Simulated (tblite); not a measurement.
**C₆H₉NS: saddle-point search**

- system: C₆H₉NS
- method: GFN2-xTB saddle search (eigenvector following) and harmonic vibrations, gas phase (tblite 0.8.0)

The run did not end well.

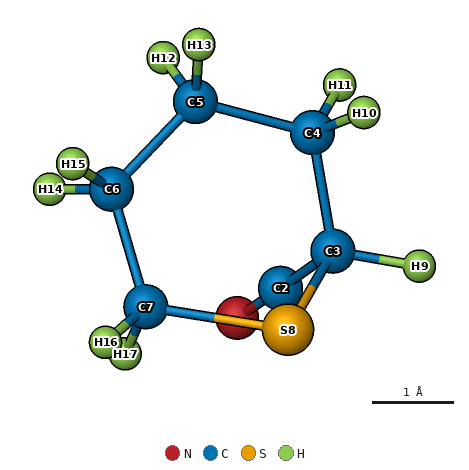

**Figure 1.** The input geometry (ball-and-stick view, seen at a tilt; atoms are numbered from 1 in the order of the input).

## Input file
```
{"job": {"xc": "GFN2-xTB", "basis": "xTB", "kind": "saddle"}, "charge": 0, "multiplicity": 1}
N      1.980329     1.211915     1.766180
C      1.746008     0.803911     0.723546
C      1.422787     0.296256    -0.580339
C      0.824919    -1.107620    -0.554103
C     -0.551281    -1.248623     0.128303
C     -1.412364     0.005348     0.434180
C     -0.985412     1.390212    -0.069120
S      0.225877     1.408031    -1.419234
H      2.323645     0.309541    -1.201932
H      0.740457    -1.417312    -1.598370
H      1.534020    -1.780109    -0.064749
H     -0.397414    -1.761273     1.079964
H     -1.145173    -1.919835    -0.492990
H     -1.512460     0.092284     1.517230
H     -2.411219    -0.194667     0.041334
H     -1.844275     1.941094    -0.449674
H     -0.538444     1.970847     0.739775
```

The first line tells a small driver script what to run in tblite; the rest is the geometry in Å.

Run on 1 CPU thread, shared host.

Launched with:
```bash
OMP_NUM_THREADS=1 python <driver script> task.json out
```

## Log
```
step      E/eV     max force
  0    -640.96943   0.2066
  1    -640.96555   0.0747
  2    -640.96646   0.1335
  3    -640.96559   0.0360
  4    -640.96709   0.0314
  5    -640.96935   0.0502
  6    -640.97207   0.0328
  7    -640.97510   0.0915
  8    -640.97355   0.0122
  9    -640.97558   0.0311
 10    -640.97437   0.0092
 11    -640.97555   0.0099
 12    -640.97678   0.0148
 13    -640.97806   0.0138
 14    -640.97993   0.0210
 15    -640.98191   0.0229
 16    -640.98401   0.0138
 17    -640.98696   0.0364
 18    -640.98521   0.0098
 19    -640.98692   0.0151
 20    -640.98866   0.0158
 21    -640.99042   0.0118
 22    -640.99283   0.0225
 23    -640.99523   0.0237
 24    -640.99757   0.0231
 25    -641.00064   0.0459
 26    -641.00372   0.0315
 27    -641.00742   0.1181
 28    -641.00540   0.0141
 29    -641.00766   0.0414
 30    -641.00632   0.0127
 31    -641.00761   0.0127
 32    -641.00890   0.0182
 33    -641.01021   0.0193
 34    -641.01155   0.0201
 35    -641.01293   0.0206
 36    -641.01435   0.0145
 37    -641.01642   0.0324
 38    -641.01862   0.0365
 39    -641.02097   0.0387
 40    -641.02348   0.0379
 41    -641.02728   0.0406
 42    -641.03137   0.0716
 43    -641.03588   0.0656
 44    -641.04255   0.1226
 45    -641.03858   0.0375
 46    -641.04250   0.0334
 47    -641.04816   0.0734
 48    -641.04477   0.0226
 49    -641.04801   0.0313
 50    -641.05132   0.0330
 51    -641.05470   0.0260
 52    -641.05944   0.0490
 53    -641.06418   0.0510
 54    -641.06883   0.0537
 55    -641.07330   0.0515
 56    -641.07909   0.0557
 57    -641.08395   0.0992
 58    -641.08124   0.0181
 59    -641.08395   0.0316
 60    -641.08635   0.0336
 61    -641.08844   0.0204
 62    -641.09067   0.0578
 63    -641.08944   0.0116
 64    -641.09064   0.0203
 65    -641.09161   0.0219
 66    -641.09234   0.0122
 67    -641.09295   0.0367
 68    -641.09265   0.0052
 69    -641.09295   0.0121
 70    -641.09311   0.0139
lowest wavenumbers (cm-1): -160.5 57.2 137.1 185.1 281.1 339.5
```

## Trajectory as extended XYZ (Å, eV, eV/Å), 12 frames, from step=0 to step=70
```
17
Properties=species:S:1:pos:R:3:forces:R:3 step=0 energy=-640.96943
N     1.9803    1.2119    1.7662   -0.0160  -0.0070  -0.0100
C     1.7460    0.8039    0.7235   -0.0010   0.0080  -0.0080
C     1.4228    0.2963   -0.5803   -0.0070  -0.0030  -0.0010
C     0.8249   -1.1076   -0.5541   -0.0420  -0.0050  -0.0930
C    -0.5513   -1.2486    0.1283    0.1010   0.0280   0.1780
C    -1.4124    0.0053    0.4342   -0.1020  -0.0240  -0.1770
C    -0.9854    1.3902   -0.0691    0.0520   0.0130   0.0970
S     0.2259    1.4080   -1.4192   -0.0180  -0.0140   0.0140
H     2.3236    0.3095   -1.2019    0.0070   0.0070   0.0260
H     0.7405   -1.4173   -1.5984   -0.0040  -0.0030   0.0030
H     1.5340   -1.7801   -0.0647   -0.0050  -0.0140  -0.0140
H    -0.3974   -1.7613    1.0800   -0.0010   0.0080  -0.0090
H    -1.1452   -1.9198   -0.4930    0.0080   0.0000   0.0070
H    -1.5125    0.0923    1.5172    0.0070   0.0040  -0.0010
H    -2.4112   -0.1947    0.0413    0.0050   0.0000  -0.0030
H    -1.8443    1.9411   -0.4497    0.0030  -0.0040  -0.0020
H    -0.5384    1.9708    0.7398    0.0140   0.0070  -0.0080
17
Properties=species:S:1:pos:R:3:forces:R:3 step=6 energy=-640.97207
N     1.8157    1.1023    1.8706   -0.0040  -0.0110  -0.0170
C     1.6708    0.7273    0.7996    0.0000   0.0020   0.0120
C     1.4421    0.2746   -0.5431   -0.0020  -0.0060   0.0010
C     0.8051   -1.1087   -0.6234    0.0020  -0.0120  -0.0060
C    -0.5219   -1.2405    0.1436    0.0050  -0.0140   0.0000
C    -1.3417    0.0320    0.4813    0.0010   0.0050   0.0030
C    -1.0047    1.3959   -0.1448   -0.0080   0.0170   0.0000
S     0.3070    1.4349   -1.4026   -0.0030   0.0010   0.0160
H     2.3814    0.3051   -1.1028   -0.0010  -0.0010   0.0030
H     0.6431   -1.3120   -1.6851    0.0000   0.0080   0.0250
H     1.5086   -1.8557   -0.2444   -0.0190   0.0160  -0.0150
H    -0.3164   -1.7384    1.0934    0.0020   0.0100  -0.0180
H    -1.1568   -1.9162   -0.4329    0.0120   0.0100   0.0130
H    -1.2857    0.1763    1.5618    0.0020   0.0020  -0.0040
H    -2.3843   -0.1897    0.2479    0.0040   0.0030   0.0030
H    -1.8735    1.8171   -0.6510    0.0230  -0.0150   0.0070
H    -0.6890    2.0957    0.6318   -0.0150  -0.0150  -0.0250
17
Properties=species:S:1:pos:R:3:forces:R:3 step=12 energy=-640.97678
N     1.8011    1.0417    1.9055   -0.0010  -0.0060  -0.0020
C     1.6692    0.6871    0.8261    0.0000  -0.0030   0.0040
C     1.4531    0.2667   -0.5290    0.0000  -0.0020   0.0010
C     0.7888   -1.1004   -0.6509   -0.0010  -0.0030  -0.0040
C    -0.5044   -1.2337    0.1659    0.0020  -0.0040   0.0020
C    -1.3315    0.0389    0.4841    0.0010   0.0020   0.0010
C    -1.0150    1.3953   -0.1698   -0.0030   0.0060  -0.0020
S     0.3492    1.4676   -1.3720    0.0010   0.0020   0.0080
H     2.3985    0.2967   -1.0780    0.0010  -0.0010   0.0020
H     0.5813   -1.2524   -1.7127   -0.0030   0.0060   0.0060
H     1.4874   -1.8784   -0.3318   -0.0070   0.0040  -0.0090
H    -0.2521   -1.6910    1.1245    0.0040   0.0060  -0.0040
H    -1.1448   -1.9426   -0.3619    0.0050   0.0020   0.0080
H    -1.2659    0.2024    1.5611    0.0020   0.0020  -0.0010
H    -2.3752   -0.1923    0.2655    0.0010   0.0000   0.0020
H    -1.8742    1.7676   -0.7274    0.0080  -0.0070  -0.0010
H    -0.7656    2.1268    0.6007   -0.0090  -0.0040  -0.0110
17
Properties=species:S:1:pos:R:3:forces:R:3 step=19 energy=-640.98692
N     1.8180    0.9246    1.9572    0.0020  -0.0080  -0.0020
C     1.6891    0.6116    0.8646    0.0020  -0.0040   0.0040
C     1.4720    0.2541   -0.5088   -0.0010  -0.0010   0.0010
C     0.7563   -1.0801   -0.6920   -0.0020  -0.0020  -0.0030
C    -0.4715   -1.2165    0.2112    0.0020  -0.0040   0.0040
C    -1.3286    0.0469    0.4805    0.0010   0.0000   0.0010
C    -1.0342    1.3921   -0.2079   -0.0030   0.0060  -0.0040
S     0.4210    1.5335   -1.2998    0.0000   0.0020   0.0110
H     2.4204    0.2801   -1.0524    0.0010  -0.0010   0.0010
H     0.4701   -1.1495   -1.7441   -0.0040   0.0060   0.0060
H     1.4419   -1.9033   -0.4739   -0.0070   0.0040  -0.0090
H    -0.1325   -1.5883    1.1805    0.0040   0.0090  -0.0050
H    -1.1092   -1.9903   -0.2204    0.0070   0.0040   0.0110
H    -1.2801    0.2386    1.5535   -0.0020   0.0010  -0.0010
H    -2.3660   -0.2046    0.2543    0.0010  -0.0010  -0.0010
H    -1.8629    1.6849   -0.8528    0.0090  -0.0070  -0.0020
H    -0.9040    2.1661    0.5501   -0.0090  -0.0050  -0.0110
17
Properties=species:S:1:pos:R:3:forces:R:3 step=25 energy=-641.00064
N     1.9303    0.7697    1.9978    0.0000  -0.0160  -0.0430
C     1.7615    0.5153    0.8951    0.0050   0.0040   0.0260
C     1.4942    0.2424   -0.4904   -0.0010   0.0040   0.0040
C     0.7139   -1.0479   -0.7222   -0.0020  -0.0030   0.0000
C    -0.4348   -1.1852    0.2726   -0.0060  -0.0120   0.0100
C    -1.3523    0.0478    0.4622   -0.0040  -0.0080   0.0070
C    -1.0617    1.3855   -0.2425   -0.0060   0.0220  -0.0100
S     0.4973    1.6213   -1.1758   -0.0140  -0.0070   0.0310
H     2.4291    0.2617   -1.0575   -0.0030   0.0010   0.0020
H     0.3435   -1.0356   -1.7501    0.0010   0.0040   0.0140
H     1.3777   -1.9094   -0.6092   -0.0090   0.0100  -0.0050
H    -0.0007   -1.4367    1.2438   -0.0090   0.0130  -0.0230
H    -1.0466   -2.0360   -0.0351    0.0170   0.0210   0.0160
H    -1.3798    0.2590    1.5326   -0.0040  -0.0050  -0.0140
H    -2.3654   -0.2386    0.1731    0.0130  -0.0010   0.0010
H    -1.8293    1.5960   -0.9888    0.0260  -0.0070   0.0140
H    -1.0769    2.1906    0.4944   -0.0040  -0.0200  -0.0290
17
Properties=species:S:1:pos:R:3:forces:R:3 step=31 energy=-641.00761
N     2.0380    0.6854    2.0024    0.0070  -0.0070  -0.0080
C     1.8242    0.4645    0.9006    0.0050  -0.0020   0.0050
C     1.5046    0.2391   -0.4828    0.0010   0.0010   0.0010
C     0.6934   -1.0296   -0.7252   -0.0010   0.0010   0.0000
C    -0.4219   -1.1637    0.3051    0.0000   0.0010   0.0030
C    -1.3774    0.0438    0.4460   -0.0020  -0.0010   0.0000
C    -1.0794    1.3818   -0.2543   -0.0020   0.0020  -0.0020
S     0.5280    1.6679   -1.0898    0.0000   0.0020   0.0090
H     2.4218    0.2583   -1.0784   -0.0010   0.0000  -0.0010
H     0.2902   -0.9882   -1.7395   -0.0030   0.0030   0.0020
H     1.3455   -1.9038   -0.6514   -0.0030   0.0010  -0.0020
H     0.0472   -1.3494    1.2742    0.0010   0.0060   0.0000
H    -1.0109   -2.0488    0.0587    0.0040   0.0020   0.0070
H    -1.4652    0.2555    1.5127   -0.0060  -0.0010  -0.0030
H    -2.3669   -0.2654    0.1046    0.0020  -0.0020  -0.0040
H    -1.8031    1.5585   -1.0505    0.0040  -0.0030  -0.0020
H    -1.1680    2.1940    0.4678   -0.0060  -0.0020  -0.0040
17
Properties=species:S:1:pos:R:3:forces:R:3 step=38 energy=-641.01862
N     2.2198    0.5605    1.9903    0.0030  -0.0130  -0.0340
C     1.9280    0.3917    0.8970    0.0100   0.0000   0.0190
C     1.5176    0.2379   -0.4736    0.0040   0.0050   0.0050
C     0.6676   -1.0040   -0.7188   -0.0010   0.0020   0.0020
C    -0.4094   -1.1289    0.3517   -0.0040   0.0000   0.0070
C    -1.4202    0.0349    0.4173   -0.0060  -0.0050   0.0030
C    -1.1067    1.3769   -0.2661   -0.0020   0.0050  -0.0050
S     0.5615    1.7313   -0.9506   -0.0050  -0.0040   0.0180
H     2.4001    0.2628   -1.1202   -0.0050   0.0010   0.0010
H     0.2274   -0.9348   -1.7160   -0.0020   0.0030   0.0030
H     1.3052   -1.8913   -0.6852   -0.0030   0.0020  -0.0010
H     0.0940   -1.2202    1.3174   -0.0030   0.0090  -0.0050
H    -0.9611   -2.0563    0.1872    0.0070   0.0080   0.0090
H    -1.6053    0.2392    1.4733   -0.0060  -0.0040  -0.0120
H    -2.3653   -0.3091   -0.0082    0.0100   0.0000  -0.0020
H    -1.7604    1.5166   -1.1281    0.0090  -0.0020   0.0030
H    -1.2930    2.1929    0.4326   -0.0040  -0.0050  -0.0090
17
Properties=species:S:1:pos:R:3:forces:R:3 step=44 energy=-641.04255
N     2.4853    0.3865    1.9289   -0.0240  -0.0230  -0.1180
C     2.0791    0.2956    0.8623    0.0320   0.0060   0.0710
C     1.5296    0.2398   -0.4686    0.0150   0.0150   0.0150
C     0.6391   -0.9763   -0.6911   -0.0010   0.0050   0.0100
C    -0.3994   -1.0712    0.4208   -0.0200   0.0000   0.0240
C    -1.4870    0.0132    0.3582   -0.0260  -0.0210   0.0130
C    -1.1415    1.3749   -0.2657   -0.0050   0.0000  -0.0080
S     0.5864    1.8002   -0.7361   -0.0070  -0.0230   0.0310
H     2.3470    0.2856   -1.1957   -0.0160   0.0030   0.0080
H     0.1603   -0.8970   -1.6696   -0.0030   0.0020   0.0050
H     1.2624   -1.8741   -0.6844   -0.0020   0.0010   0.0010
H     0.1251   -1.0158    1.3789   -0.0190   0.0130  -0.0260
H    -0.8896   -2.0462    0.3753    0.0160   0.0290   0.0140
H    -1.8374    0.1839    1.3791    0.0030  -0.0140  -0.0580
H    -2.3342   -0.3830   -0.2092    0.0510   0.0130   0.0190
H    -1.6963    1.5057   -1.1958    0.0120   0.0010   0.0070
H    -1.4288    2.1782    0.4126   -0.0040  -0.0050  -0.0080
17
Properties=species:S:1:pos:R:3:forces:R:3 step=50 energy=-641.05132
N     2.5533    0.3423    1.9018    0.0090  -0.0130  -0.0290
C     2.1169    0.2734    0.8464    0.0150  -0.0040   0.0100
C     1.5305    0.2409   -0.4690    0.0040   0.0040   0.0030
C     0.6335   -0.9721   -0.6794   -0.0010   0.0020   0.0040
C    -0.3985   -1.0541    0.4400   -0.0040   0.0040   0.0090
C    -1.5035    0.0054    0.3370   -0.0100  -0.0060  -0.0010
C    -1.1499    1.3760   -0.2608   -0.0030   0.0000  -0.0010
S     0.5882    1.8116   -0.6798   -0.0010  -0.0030   0.0180
H     2.3275    0.2942   -1.2173   -0.0080   0.0030  -0.0020
H     0.1472   -0.8973   -1.6545   -0.0030   0.0000   0.0040
H     1.2549   -1.8713   -0.6726   -0.0020   0.0010   0.0030
H     0.1249   -0.9564    1.3944   -0.0040   0.0140  -0.0030
H    -0.8716   -2.0377    0.4276    0.0070   0.0080   0.0130
H    -1.9037    0.1610    1.3406   -0.0110  -0.0070  -0.0210
H    -2.3131   -0.4041   -0.2719    0.0150  -0.0010  -0.0070
H    -1.6830    1.5168   -1.2018    0.0060   0.0020   0.0000
H    -1.4536    2.1714    0.4194   -0.0070  -0.0020  -0.0010
17
Properties=species:S:1:pos:R:3:forces:R:3 step=57 energy=-641.08395
N     2.8161    0.1817    1.7699   -0.0340  -0.0060  -0.0930
C     2.2630    0.1970    0.7681    0.0340   0.0010   0.0520
C     1.5292    0.2457   -0.4722    0.0160   0.0100   0.0110
C     0.6184   -0.9651   -0.6214    0.0010   0.0030   0.0080
C    -0.4038   -0.9857    0.5120   -0.0170   0.0020   0.0140
C    -1.5619   -0.0260    0.2418   -0.0260  -0.0150   0.0030
C    -1.1828    1.3838   -0.2322   -0.0070  -0.0030  -0.0030
S     0.5865    1.8399   -0.4622   -0.0020  -0.0230   0.0150
H     2.2354    0.3322   -1.3045   -0.0160   0.0020   0.0110
H     0.1142   -0.9293   -1.5898    0.0010  -0.0020   0.0070
H     1.2380   -1.8650   -0.5902   -0.0020   0.0020   0.0050
H     0.0976   -0.7261    1.4484   -0.0150   0.0040  -0.0200
H    -0.8145   -1.9910    0.6245    0.0070   0.0190   0.0070
H    -2.1562    0.0599    1.1550    0.0180  -0.0090  -0.0540
H    -2.2020   -0.4760   -0.5234    0.0380   0.0200   0.0300
H    -1.6432    1.5897   -1.1992    0.0060   0.0020   0.0110
H    -1.5341    2.1345    0.4755   -0.0020  -0.0070  -0.0020
17
Properties=species:S:1:pos:R:3:forces:R:3 step=63 energy=-641.08944
N     2.8831    0.1500    1.7249    0.0050  -0.0030  -0.0100
C     2.2980    0.1846    0.7428    0.0060  -0.0010   0.0000
C     1.5259    0.2473   -0.4726    0.0000   0.0010   0.0000
C     0.6174   -0.9676   -0.6014    0.0000   0.0000   0.0020
C    -0.4100   -0.9702    0.5277   -0.0020   0.0020   0.0020
C    -1.5731   -0.0330    0.2137   -0.0030  -0.0010  -0.0030
C    -1.1907    1.3873   -0.2210   -0.0010   0.0000   0.0010
S     0.5834    1.8414   -0.4112    0.0000  -0.0010   0.0060
H     2.2055    0.3421   -1.3253   -0.0040   0.0010  -0.0020
H     0.1147   -0.9511   -1.5711    0.0000  -0.0030   0.0020
H     1.2396   -1.8649   -0.5535    0.0000   0.0000   0.0040
H     0.0795   -0.6752    1.4592   -0.0030   0.0050   0.0000
H    -0.8093   -1.9761    0.6665    0.0010   0.0020   0.0040
H    -2.2139    0.0320    1.0948   -0.0050  -0.0030  -0.0090
H    -2.1630   -0.4861   -0.5869    0.0050   0.0000  -0.0050
H    -1.6389    1.6184   -1.1877    0.0010   0.0030   0.0020
H    -1.5481    2.1210    0.5011   -0.0020  -0.0020   0.0020
17
Properties=species:S:1:pos:R:3:forces:R:3 step=70 energy=-641.09311
N     2.9963    0.1113    1.6441   -0.0070   0.0000  -0.0120
C     2.3567    0.1702    0.6980    0.0050   0.0000   0.0070
C     1.5189    0.2501   -0.4723    0.0020   0.0010   0.0010
C     0.6178   -0.9745   -0.5656    0.0000   0.0000   0.0000
C    -0.4249   -0.9494    0.5492   -0.0010   0.0000   0.0000
C    -1.5898   -0.0415    0.1685   -0.0030  -0.0010   0.0000
C    -1.2026    1.3943   -0.2019   -0.0010   0.0000   0.0000
S     0.5786    1.8427   -0.3249    0.0000  -0.0020   0.0010
H     2.1513    0.3585   -1.3592   -0.0020   0.0000   0.0020
H     0.1241   -0.9967   -1.5399    0.0010   0.0000   0.0020
H     1.2473   -1.8642   -0.4818   -0.0010   0.0010   0.0000
H     0.0420   -0.6082    1.4765   -0.0010   0.0000  -0.0010
H    -0.8120   -1.9550    0.7204    0.0000   0.0010   0.0000
H    -2.2992   -0.0091    0.9974    0.0030   0.0000  -0.0050
H    -2.1028   -0.4937   -0.6843    0.0030   0.0020   0.0040
H    -1.6300    1.6663   -1.1673    0.0010   0.0000   0.0020
H    -1.5715    2.0990    0.5431    0.0000  -0.0010  -0.0010
```

## What the run reported

```csv
quantity,value
outcome,not converged
total energy,−641.0931 eV
point group,C1
wall time,16 s
peak memory,0.19 GiB
```

## What went wrong

The run did not converge. At least one of its steps failed, so the values that rest on that step are not results.

Hardware used: one thread of Arm Neoverse V1. The machine was shared with other jobs.
